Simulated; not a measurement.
Single-point calculation, with input and output: Ge4Si4S (part 1 of 2)

Ge4Si4S (slab, 9 atoms in the cell), computed with DFT, PBE, dispersion d3bj, plane waves, PAW, PAW set soft_1, spin-polarised.

Figures and captions count atoms from 1; the log counts them from 0 in places.

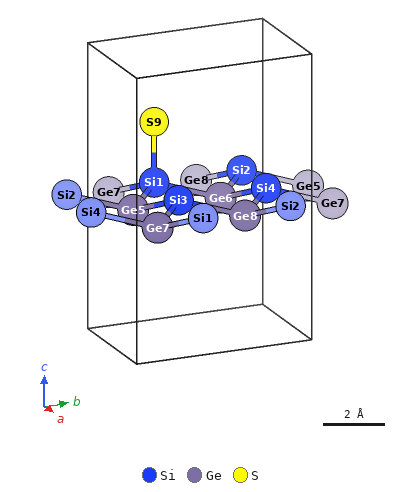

**Figure 1.** The input geometry (ball-and-stick view of the cell of the calculation, with the vacuum cut short, seen slightly off an axis; neighbours outside the cell are drawn fainter; atoms are numbered from 1 in the order of the input). Near neighbours in the crystal (not all of them lie inside the picture): Si has 3 Ge at 2.34 Å and 1 S at 2.05 Å; Si has 3 Ge at 2.34 Å; Ge has 3 Si at 2.34 Å; S has 1 Si at 2.05 Å.

Input
```yaml
crystal:
  lattice:
    - [7.8413045371, -1.0e-10, 0.0]
    - [-3.9206522685, 6.790768928, 0.0]
    - [0.0, 0.0, 16.0880080955]
  atoms:
    - { symbol: Si, position: [0.1666666667, 0.3333333333, 0.2851818614] }
    - { symbol: Si, position: [0.1666666667, 0.8333333333, 0.2851818614] }
    - { symbol: Si, position: [0.6666666667, 0.3333333333, 0.2851818614] }
    - { symbol: Si, position: [0.6666666667, 0.8333333333, 0.2851818614] }
    - { symbol: Ge, position: [0.3333333333, 0.1666666667, 0.248632396] }
    - { symbol: Ge, position: [0.3333333333, 0.6666666667, 0.248632396] }
    - { symbol: Ge, position: [0.8333333333, 0.1666666667, 0.248632396] }
    - { symbol: Ge, position: [0.8333333333, 0.6666666667, 0.248632396] }
    - { symbol: S, position: [0.1666666667, 0.3333333333, 0.4123954651], spin: 2.0 }
kpoints:
  mp_grid: { grid: [6, 6, 1] }
hamiltonian:
  xc: pbe
  pseudopotentials: { kind: paw, paw: { folder: soft_1 } }
  dispersion: d3bj
scf:
  occupations: { method: methfessel_paxton, width: 0.2 }
  n_extra_bands: 4
output:
  forces: true
  eigenvalues: true
magnetization:
  spin_polarized: true
efield:
  axis: 3
  dipole_correction: true
  ramp_width: 0.04
```

Run on 2 threads of AMD EPYC (Zen 5), 32 GiB of memory available, shared host.

Launched with:
```bash
dft run input.yaml --threads 2 --pin off --max-ram 6144MiB --backend cpu --events-out ev --progress --plain --runs-dir out
```

The program's output
```
Warning: the band count 43 (scf.n_extra_bands) hosts the net moment |M| = 2.0000 μB (N_el = 78) but caps the reachable moment at 2·n_bands − N_el = 8.0000 μB, below the 49 bands that the automatic rule leaves for it — a moment growing past the seed, or the majority channel's smearing tail, pins there with fewer empty majority states than that count leaves; raise or omit scf.n_extra_bands unless the cap is intended
scf.n_extra_bands = 4 over 39 filled bands (N_el = 78.0): the run solves 43 bands
Engine: dft, x86_64-unknown-linux-gnu
Pseudopotentials: kind: paw
Pseudopotential: Si, paw, valence charge 4, recommended cutoff 420 eV (normal), [file]
Pseudopotential: Ge, paw, valence charge 14, recommended cutoff 420 eV (normal), [file]
Pseudopotential: S, paw, valence charge 6, recommended cutoff 420 eV (normal), [file]
Functional definition: PBE
  parameter kappa = 0.804
  parameter beta = 0.06672455060314922
  exchange = pbe_x(kappa = kappa, mu = beta*pi^2/3)
  correlation = pbe_c(beta = beta)
Crystal: 9 atoms, lattice volume = 856.662 Å³
Basis set: ecut = 420 eV, 16715 PW (Γ), exchange–correlation on 108×108×216 points (8 copies of the dense FFT grid, shifted against one another)
Bands: 43, of which v1, the nominal top of the filled ones, is band 39 counted from 1 (38 counted from 0)
Symmetry: 6 space group operations
k-points: 7 of 36 (time reversal used)
Non-local potential: Si, projectors of the file, l = 0: 2, l = 1: 2, l = 2: 1
Non-local potential: Ge, projectors of the file, l = 0: 2, l = 1: 2, l = 2: 3, l = 3: 1
Non-local potential: S, projectors of the file, l = 0: 2, l = 1: 2, l = 2: 1
PAW form: soft (Blöchl's): semilocal exchange-correlation on the pseudo side does not see the compensation charge
PAW one-centre angular grid: Si, 110 points (default); XC on 64 Gauss nodes
PAW one-centre angular grid: Ge, 590 points (default); XC on 64 Gauss nodes
PAW one-centre angular grid: S, 110 points (default); XC on 64 Gauss nodes
Initial density: superposition of atomic densities (neutral atoms: chi_scale 0, normalization atom)
Starting moments: Σ|m| = 2 μB on 1 of 9 sites
Initial wavefunctions: pseudopotential atomic-orbital guess
Functional: x = pbe(κ = 0.804, μ = 0.2195149727645171), c = pbe(β = 0.06672455060314922)
```
